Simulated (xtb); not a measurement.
**[CH9NSi2]+ (SMILES C[SiH]([NH2+])[SiH3]) at 3 levels**

We compute a comparison of 3 runs (GFN-FF, GFN2-xTB, GFN1-xTB) of [CH9NSi2]+. 

Program for the calculation: xtb 6.7.1.

3 further runs of the same task are left out: 3 set aside as unsound or not needed.

## Step 1: The system as given

[CH9NSi2]+: 13 atoms, total charge +1, spin state doublet. As SMILES, `C[SiH]([NH2+])[SiH3]`. The coordinates come from a GFN2-xTB relaxation. This is one conformer, not always the lowest.

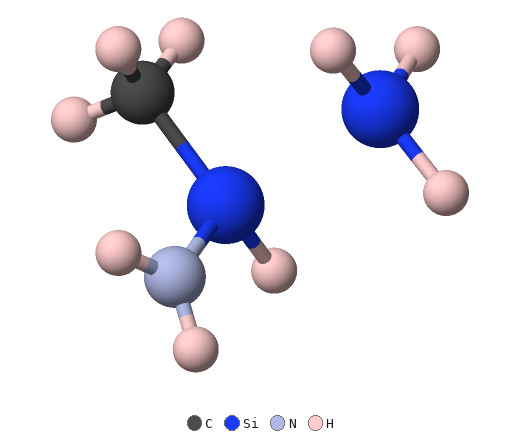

Viewed from a chosen angle; carbon dark grey, silicon blue, nitrogen light blue, hydrogen pink.

## Step 2: Energy and forces at GFN-FF (run 1)

mol.xyz

```xyz
13
CH9NSi2
C     -0.56644     1.56307    -0.60390
Si    -0.31498     0.20399     0.68093
N      1.17303     0.31995     1.48327
Si    -0.11889    -1.86546    -0.88308
H     -1.44290     1.38375    -1.22094
H     -0.71012     2.51999    -0.10680
H      0.29226     1.66397    -1.26425
H     -1.35833    -0.19419     1.61386
H      1.95568     0.86279     1.15087
H      1.38389    -0.12434     2.36336
H     -1.42246    -1.86418    -1.53463
H      0.12041    -2.94838     0.06042
H      1.00885    -1.52096    -1.73911
```

Launch:

```
$ xtb mol.xyz --grad --gfnff --chrg 1 --uhf 1 | tee run.log
```

Log:

```text
* xtb version 6.7.1
[...]
         ::                     SUMMARY                     ::
         :::::::::::::::::::::::::::::::::::::::::::::::::::::
         :: total energy              -0.144221524938 Eh    ::
         :: gradient norm              0.087690114287 Eh/a0 ::
         ::.................................................::
         :: bond energy               -1.551387169175 Eh    ::
         :: angle energy               0.037416919116 Eh    ::
         :: torsion energy             0.001341211773 Eh    ::
         :: repulsion energy           0.062421389158 Eh    ::
         :: electrostat energy         1.312075550805 Eh    ::
         :: dispersion energy         -0.006035758543 Eh    ::
         :: HB energy                 -0.000000006527 Eh    ::
         :: XB energy                  0.000000000000 Eh    ::
         :: bonded atm energy         -0.000053661546 Eh    ::
         :: external energy            0.000000000000 Eh    ::
         :: add. restraining           0.000000000000 Eh    ::
         :: total charge               1.000000000000 e     ::
[...]
molecular dipole:
                 x           y           z       tot (Debye)
 q only:       -0.072      -0.329      -0.124       0.913
           -------------------------------------------------
          | TOTAL ENERGY               -0.144221524938 Eh   |
          | GRADIENT NORM               0.087690114287 Eh/α |
           -------------------------------------------------
########################################################################
[WARNING] Runtime exception occurred
-1- gfnff_setup: Could not read topology file.
########################################################################
[...]
```

Standard error:

```text
normal termination of xtb
```

Run time: 0.013 s. Hardware: 1 thread of AMD EPYC 9R45 (Zen 5), shared host.

## Step 3: Energy and forces at GFN2-xTB (run 2)

start.xyz

```xyz
13
CH9NSi2
C     -0.566440     1.563070    -0.603900
Si    -0.314980     0.203990     0.680930
N      1.173030     0.319950     1.483270
Si    -0.118890    -1.865460    -0.883080
H     -1.442900     1.383750    -1.220940
H     -0.710120     2.519990    -0.106800
H      0.292260     1.663970    -1.264250
H     -1.358330    -0.194190     1.613860
H      1.955680     0.862790     1.150870
H      1.383890    -0.124340     2.363360
H     -1.422460    -1.864180    -1.534630
H      0.120410    -2.948380     0.060420
H      1.008850    -1.520960    -1.739110
```

Launch:

```
$ xtb start.xyz --chrg 1 --uhf 1 --gfn 2 --json --grad | tee start.out
```

Log:

```text
* xtb version 6.7.1
[...]
          :  # basis functions                  37          :
[...]
          :  # electrons                        25          :
[...]
          :  Hamiltonian                  GFN2-xTB          :
[...]
          :  net charge                          1          :
          :  unpaired electrons                  1          :
[...]
   *** convergence criteria satisfied after 13 iterations ***
[...]
         ::                     SUMMARY                     ::
         :::::::::::::::::::::::::::::::::::::::::::::::::::::
         :: total energy             -12.670938834976 Eh    ::
         :: gradient norm              0.000644305663 Eh/a0 ::
         :: HOMO-LUMO gap              3.367719435090 eV    ::
         ::.................................................::
         :: SCC energy               -12.833938604195 Eh    ::
         :: -> isotropic ES            0.111187544458 Eh    ::
         :: -> anisotropic ES         -0.008186423640 Eh    ::
         :: -> anisotropic XC          0.005605808469 Eh    ::
         :: -> dispersion             -0.006534493867 Eh    ::
         :: repulsion energy           0.162999769219 Eh    ::
         :: add. restraining           0.000000000000 Eh    ::
         :: total charge               1.000000000000 e     ::
         :::::::::::::::::::::::::::::::::::::::::::::::::::::
[...]
        13        1.0000           -0.5054232             -13.7533 (HOMO)
        14                         -0.3816618             -10.3855 (LUMO)
[...]
          | TOTAL ENERGY              -12.670938834976 Eh   |
          | GRADIENT NORM               0.000644305663 Eh/α |
          | HOMO-LUMO GAP               3.367719435090 eV   |
           -------------------------------------------------
[...]
```

Standard error:

```text
normal termination of xtb
```

It took 0.021 s on 1 thread of AMD EPYC 9R45 (Zen 5), shared host.

## Step 4: Energy and forces at GFN1-xTB (run 3)

coord

```
$coord
     -1.070416466033      2.953774213619     -1.141205606662  c
     -0.595225934735      0.385485232162      1.286771210041  si
      2.216705435970      0.604617873574      2.802974068874  n
     -0.224669538957     -3.525208496444     -1.668779346135  si
     -2.726685825223      2.614908524951     -2.307242214601  h
     -1.341932315619      4.762090936796     -0.201822750110  h
      0.552291357183      3.144447579594     -2.389086253058  h
     -2.566871686863     -0.366965916141      3.049753403489  h
      3.695699587408      1.630436803066      2.174829105048  h
      2.615173086608     -0.234968546336      4.466103133896  h
     -2.688059823235     -3.522789647005     -2.900030402634  h
      0.227541922666     -5.571630711324      0.114177252450  h
      1.906450200829     -2.874197846511     -3.286441600598  h
$end
```

Launch:

```
$ xtb coord --json --grad -c 1 --uhf 1 --gfn 1 | tee xtb.out
```

Log:

```text
* xtb version 6.7.1
[...]
          :  # basis functions                  46          :
[...]
          :  # electrons                        25          :
[...]
          :  Hamiltonian                  GFN1-xTB          :
[...]
          :  net charge                          1          :
          :  unpaired electrons                  1          :
[...]
   *** convergence criteria satisfied after 10 iterations ***
[...]
         ::                     SUMMARY                     ::
         :::::::::::::::::::::::::::::::::::::::::::::::::::::
         :: total energy             -13.427208157660 Eh    ::
         :: gradient norm              0.038431469396 Eh/a0 ::
         :: HOMO-LUMO gap              3.804196822176 eV    ::
         ::.................................................::
         :: SCC energy               -13.581286691630 Eh    ::
         :: -> electrostatic           0.096080897401 Eh    ::
         :: repulsion energy           0.158708330118 Eh    ::
         :: dispersion energy         -0.004629796148 Eh    ::
         :: halogen bond corr.         0.000000000000 Eh    ::
         :: add. restraining           0.000000000000 Eh    ::
         :: total charge               1.000000000000 e     ::
         :::::::::::::::::::::::::::::::::::::::::::::::::::::
[...]
        13        1.0000           -0.5427211             -14.7682 (HOMO)
        14                         -0.4029194             -10.9640 (LUMO)
[...]
          | TOTAL ENERGY              -13.427208157660 Eh   |
          | GRADIENT NORM               0.038431469396 Eh/α |
          | HOMO-LUMO GAP               3.804196822176 eV   |
           -------------------------------------------------
[...]
```

Standard error:

```text
normal termination of xtb
```

It took 0.021 s on 1 thread of AMD EPYC 9R45 (Zen 5), shared host.

## Step 5: All runs side by side

```
run     level  energy (Eh)  dispersion energy (kJ/mol)  largest force (eV/Å)  wall time
  1    GFN-FF    -0.144222                      -15.85                 3.075    0.013 s
  2  GFN2-xTB   -12.670939                      -17.16                 0.018    0.021 s
  3  GFN1-xTB   -13.427208                      -12.16                 1.292    0.021 s
```

## Step 6: Results

```
                          quantity          value
               run 3: total energy   -13.42721 Eh
run 3: HOMO energy (partly filled)      -14.77 eV
                run 3: LUMO energy      -10.96 eV
          run 3: dispersion energy  -12.16 kJ/mol
   run 3: largest force on an atom     1.292 eV/Å
```

**Reading.** Force-field and semi-empirical energies have zeros of their own, so their totals don't compare. All runs together took 0.055 s, the longest 0.021 s.
